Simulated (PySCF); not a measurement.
Geometry relaxation of C$_{2}$H$_{9}$InS

C$_{2}$H$_{9}$InS (In(SMe2)H3), computed with PBE0-D3(BJ)/def2-SVP geometry optimisation, gas phase (PySCF 2.14.0).

It belongs to a series of runs on one base structure; here: donor: NH3 to SMe2.

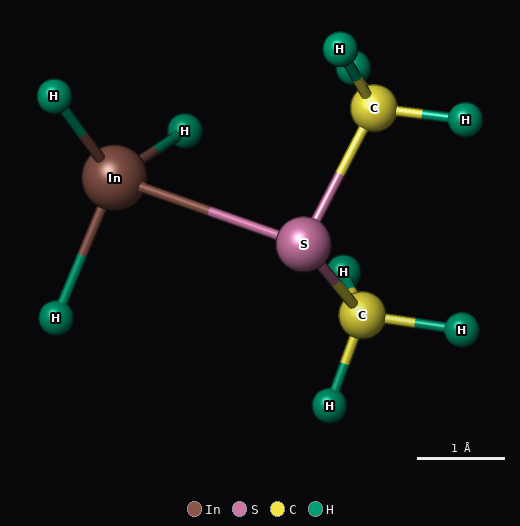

Fig. 1: The structure as given in the input (ball-and-stick view, seen at a tilt). Sticks mark near contacts. Bond lengths as drawn: C–H 1.08 to 1.17 Å, C–S 1.69 to 1.79 Å, H–In 1.60 to 1.78 Å and In–S 2.65 Å.

Input
```
{"job": {"xc": "PBE0", "basis": "def2-SVP", "d3": "d3bj", "grid": 1, "maxiter": 30, "shake": 0.03, "kind": "geom"}, "charge": 0, "multiplicity": 1}
In     0.498860     0.617070    -1.894980
S      0.431970     0.668350     0.751280
C      0.921700    -1.048450     0.908480
C     -1.245260     0.469130     0.893140
H      0.516040    -1.672500     0.124650
H      0.692330    -1.380100     1.916930
H      2.093420    -1.055310     0.826850
H     -1.653540    -0.198030     0.110310
H     -1.577230     0.091630     1.951860
H     -1.801570     1.438010     0.805040
H      2.074470     0.640970    -2.189410
H     -0.413710     2.125070    -2.146210
H     -0.506850    -0.747950    -2.035740
```

The first line tells a small driver script what to run in PySCF; the rest is the geometry in Å.

Run as:
```bash
OMP_NUM_THREADS=1 python <driver script> task.json out
```

The program's output
```
step   0  E = -669.47509213  max force = 0.080426
step   1  E = -669.49503640  max force = 0.020461
step   2  E = -669.49657908  max force = 0.006807
step   3  E = -669.49692763  max force = 0.001725
step   4  E = -669.49696460  max force = 0.001229
step   5  E = -669.49698253  max force = 0.000866
step   6  E = -669.49698472  max force = 0.000488
step   7  E = -669.49698605  max force = 0.000335
optimisation converged
```

Trajectory as extended XYZ (Å, eV, eV/Å), 8 frames, from step=0 to step=7
```
13
Properties=species:S:1:pos:R:3:forces:R:3 step=0 energy=-18217.34516
In    0.4989    0.6171   -1.8950   -1.7670   1.0939  -0.3948
S     0.4320    0.6683    0.7513    2.2797   0.3270  -0.1409
C     0.9217   -1.0485    0.9085    3.0916   0.4466   0.3709
C    -1.2453    0.4691    0.8931   -4.1357  -0.2382   1.9510
H     0.5160   -1.6725    0.1246   -0.4006  -0.3664  -0.3527
H     0.6923   -1.3801    1.9169   -0.2841  -0.3626   0.3194
H     2.0934   -1.0553    0.8268   -2.0363  -0.0319   0.0329
H    -1.6535   -0.1980    0.1103    0.0306   0.0087   0.2304
H    -1.5772    0.0916    1.9519    0.7105   0.3570  -1.6992
H    -1.8016    1.4380    0.8050    0.6404  -0.3816  -0.1713
H     2.0745    0.6410   -2.1894    1.9453  -0.0800  -0.2959
H    -0.4137    2.1251   -2.1462    0.1622  -0.2261   0.0720
H    -0.5069   -0.7480   -2.0357   -0.2366  -0.5463   0.0783
13
Properties=species:S:1:pos:R:3:forces:R:3 step=1 energy=-18217.88787
In    0.5011    0.6817   -1.9885   -0.0042   0.1594  -0.2163
S     0.4269    0.6450    0.7386    0.5289  -0.0707  -0.0854
C     0.9702   -1.0686    0.9402    0.0800   0.0617   0.1950
C    -1.3264    0.4699    0.9392   -1.0521  -0.0407   0.2566
H     0.5297   -1.7158    0.1695   -0.0962  -0.0213   0.0563
H     0.7409   -1.4160    1.9581   -0.1299  -0.0502  -0.0598
H     2.0606   -1.0750    0.8293    0.0995   0.0710  -0.0918
H    -1.7812   -0.2026    0.1955    0.1674  -0.0311  -0.0557
H    -1.5910    0.1200    1.9490    0.1973  -0.0950   0.0240
H    -1.8044    1.4546    0.8313    0.2218   0.0793  -0.1367
H     2.2373    0.6719   -2.2644   -0.2811  -0.0618   0.0781
H    -0.4350    2.1440   -2.1808    0.0936   0.0375  -0.0044
H    -0.4981   -0.7611   -2.0948    0.1751  -0.0380   0.0400
13
Properties=species:S:1:pos:R:3:forces:R:3 step=2 energy=-18217.92985
In    0.4922    0.7060   -2.0168   -0.0642   0.0815  -0.0627
S     0.4294    0.6377    0.7306    0.2213  -0.0670  -0.0340
C     0.9682   -1.0729    0.9547   -0.0629   0.0340   0.0669
C    -1.3399    0.4598    0.9495   -0.3501   0.0180  -0.0078
H     0.5021   -1.7257    0.2020   -0.0043  -0.0007   0.0321
H     0.7312   -1.4115    1.9742   -0.0226   0.0019  -0.0352
H     2.0561   -1.0814    0.8226    0.0830  -0.0050  -0.0397
H    -1.7746   -0.2232    0.2044    0.0682  -0.0085  -0.0206
H    -1.5717    0.1082    1.9627    0.0461  -0.0360   0.0906
H    -1.7856    1.4551    0.8174    0.0333   0.0220  -0.0333
H     2.2169    0.6817   -2.2673   -0.1024  -0.0368   0.0308
H    -0.4270    2.1745   -2.2054    0.0554   0.0316  -0.0011
H    -0.4667   -0.7602   -2.1064    0.0993  -0.0349   0.0139
13
Properties=species:S:1:pos:R:3:forces:R:3 step=3 energy=-18217.93934
In    0.4821    0.7230   -2.0332   -0.0887   0.0385   0.0193
S     0.4310    0.6319    0.7227    0.0312  -0.0144  -0.0037
C     0.9671   -1.0763    0.9613   -0.0380   0.0158  -0.0076
C    -1.3501    0.4560    0.9541    0.0308  -0.0240  -0.0023
H     0.4848   -1.7362    0.2255    0.0138  -0.0012  -0.0043
H     0.7325   -1.4032    1.9843    0.0217   0.0079   0.0073
H     2.0554   -1.0940    0.8118   -0.0186  -0.0059  -0.0003
H    -1.7685   -0.2391    0.2117   -0.0072  -0.0041   0.0076
H    -1.5615    0.1081    1.9758   -0.0118   0.0271  -0.0200
H    -1.7868    1.4526    0.8055   -0.0183  -0.0065   0.0110
H     2.1999    0.6855   -2.2645    0.0244  -0.0191  -0.0019
H    -0.4148    2.2034   -2.2192    0.0249   0.0065   0.0006
H    -0.4405   -0.7639   -2.1137    0.0358  -0.0206  -0.0058
13
Properties=species:S:1:pos:R:3:forces:R:3 step=4 energy=-18217.94034
In    0.4786    0.7275   -2.0351   -0.0532   0.0200   0.0207
S     0.4316    0.6315    0.7201   -0.0269  -0.0091   0.0048
C     0.9647   -1.0761    0.9614   -0.0221   0.0039  -0.0096
C    -1.3507    0.4539    0.9553    0.0632   0.0015  -0.0269
H     0.4783   -1.7386    0.2308    0.0046   0.0018  -0.0040
H     0.7373   -1.3986    1.9873    0.0154   0.0058   0.0064
H     2.0514   -1.0964    0.8047    0.0031  -0.0075   0.0001
H    -1.7681   -0.2474    0.2182   -0.0068  -0.0029   0.0061
H    -1.5597    0.1134    1.9789   -0.0139   0.0105   0.0085
H    -1.7904    1.4483    0.8015   -0.0161  -0.0034   0.0044
H     2.1977    0.6840   -2.2624    0.0243  -0.0125  -0.0033
H    -0.4079    2.2127   -2.2205    0.0110   0.0043   0.0005
H    -0.4319   -0.7662   -2.1183    0.0173  -0.0124  -0.0076
13
Properties=species:S:1:pos:R:3:forces:R:3 step=5 energy=-18217.94083
In    0.4748    0.7314   -2.0343    0.0025   0.0019   0.0091
S     0.4301    0.6311    0.7182   -0.0446   0.0046   0.0057
C     0.9628   -1.0756    0.9602    0.0160  -0.0081  -0.0071
C    -1.3517    0.4525    0.9562    0.0389   0.0052  -0.0008
H     0.4708   -1.7404    0.2355   -0.0051   0.0011   0.0016
H     0.7471   -1.3940    1.9899    0.0017  -0.0001   0.0014
H     2.0483   -1.0987    0.7935   -0.0046   0.0012  -0.0012
H    -1.7685   -0.2579    0.2277   -0.0033  -0.0029   0.0031
H    -1.5610    0.1238    1.9840   -0.0034   0.0019  -0.0004
H    -1.7970    1.4432    0.7937    0.0007  -0.0006  -0.0061
H     2.1973    0.6789   -2.2564    0.0032  -0.0029  -0.0005
H    -0.3995    2.2228   -2.2190   -0.0007  -0.0008   0.0003
H    -0.4229   -0.7692   -2.1269   -0.0014  -0.0005  -0.0052
13
Properties=species:S:1:pos:R:3:forces:R:3 step=6 energy=-18217.94089
In    0.4748    0.7321   -2.0328    0.0150  -0.0031   0.0019
S     0.4281    0.6311    0.7183   -0.0251   0.0030   0.0033
C     0.9626   -1.0752    0.9591    0.0124  -0.0059  -0.0027
C    -1.3524    0.4520    0.9568    0.0122   0.0046   0.0024
H     0.4677   -1.7404    0.2368   -0.0054   0.0004   0.0032
H     0.7523   -1.3930    1.9902   -0.0018  -0.0010  -0.0006
H     2.0471   -1.0978    0.7875    0.0020   0.0019  -0.0034
H    -1.7691   -0.2631    0.2327   -0.0005  -0.0019   0.0015
H    -1.5628    0.1296    1.9863   -0.0004  -0.0009   0.0027
H    -1.7992    1.4410    0.7883    0.0024   0.0002  -0.0071
H     2.1984    0.6756   -2.2519   -0.0032   0.0004   0.0012
H    -0.3958    2.2253   -2.2175   -0.0028  -0.0006  -0.0001
H    -0.4210   -0.7693   -2.1316   -0.0050   0.0028  -0.0023
13
Properties=species:S:1:pos:R:3:forces:R:3 step=7 energy=-18217.94093
In    0.4765    0.7327   -2.0309    0.0172  -0.0050  -0.0046
S     0.4247    0.6311    0.7187    0.0047   0.0001  -0.0001
C     0.9628   -1.0747    0.9577    0.0055   0.0004   0.0008
C    -1.3543    0.4511    0.9578   -0.0163  -0.0009   0.0061
H     0.4637   -1.7406    0.2389   -0.0027  -0.0011   0.0021
H     0.7595   -1.3922    1.9902   -0.0018  -0.0010  -0.0007
H     2.0462   -1.0958    0.7789    0.0010   0.0011  -0.0032
H    -1.7703   -0.2707    0.2400    0.0022  -0.0008  -0.0002
H    -1.5661    0.1376    1.9899    0.0022   0.0001   0.0012
H    -1.8023    1.4379    0.7798    0.0020   0.0000  -0.0043
H     2.2009    0.6706   -2.2445   -0.0054   0.0030   0.0025
H    -0.3900    2.2281   -2.2161   -0.0024  -0.0003  -0.0006
H    -0.4208   -0.7674   -2.1381   -0.0064   0.0045   0.0010
```

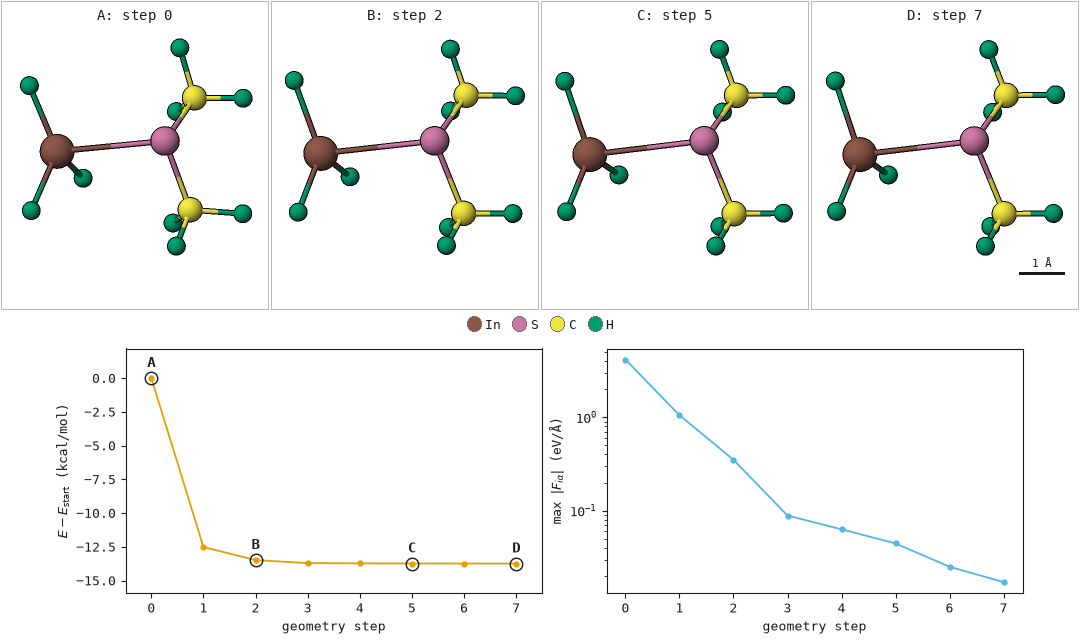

Fig. 2: Frames of the relaxation (ball-and-stick view, seen at a tilt) above the curves, on which the letters mark them (steps are counted from 0).

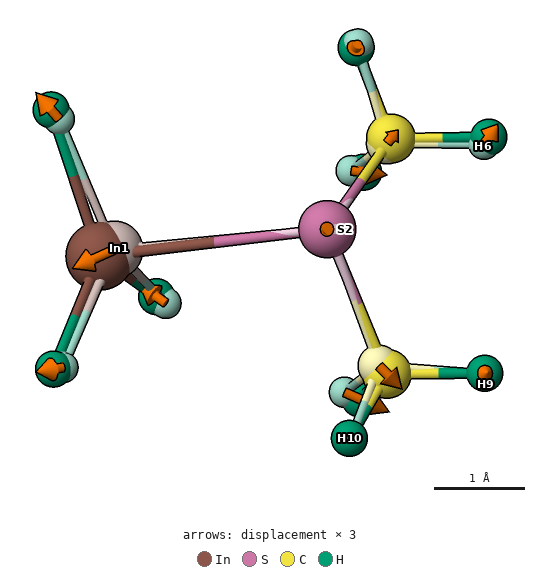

Fig. 3: Start (faint) and end (solid) with the displacements as orange arrows, magnified 3 times (ball-and-stick view, seen at a tilt). The two geometries are laid on each other by the best rigid fit. Over 7 geometry steps the energy falls by 13.7 kcal/mol. The largest force component goes from 4.1 to 0.017 eV/Å. H8 moves most after the best rigid fit: 0.19 Å. Largest moves by element: H 0.19 Å, In 0.18 Å, C 0.13 Å, S 0.05 Å. Among the contacts that change: In1–H11 1.603 → 1.739 Å, S2–C4 1.695 → 1.804 Å, In1–S2 2.648 → 2.752 Å, C3–H7 1.175 → 1.098 Å. Among the angles that change: H11–In1–H13 125.3° → 118.0°, H9–C4–H10 102.1° → 109.3°, H12–In1–H13 111.4° → 118.4°. (Atoms are counted from 1 in the order of the input.)

Key numbers

| quantity | value |
| --- | --- |
| outcome | converged |
| total energy | −669.496986 hartree |
| dipole moment | 4.16 D |
| point group | C1 |
| hardware | 1 CPU thread, shared host |
| wall time | 53 s |
| peak memory | 0.48 GiB |

Hardware used: one thread of Arm Neoverse V1. The machine was shared with other jobs.
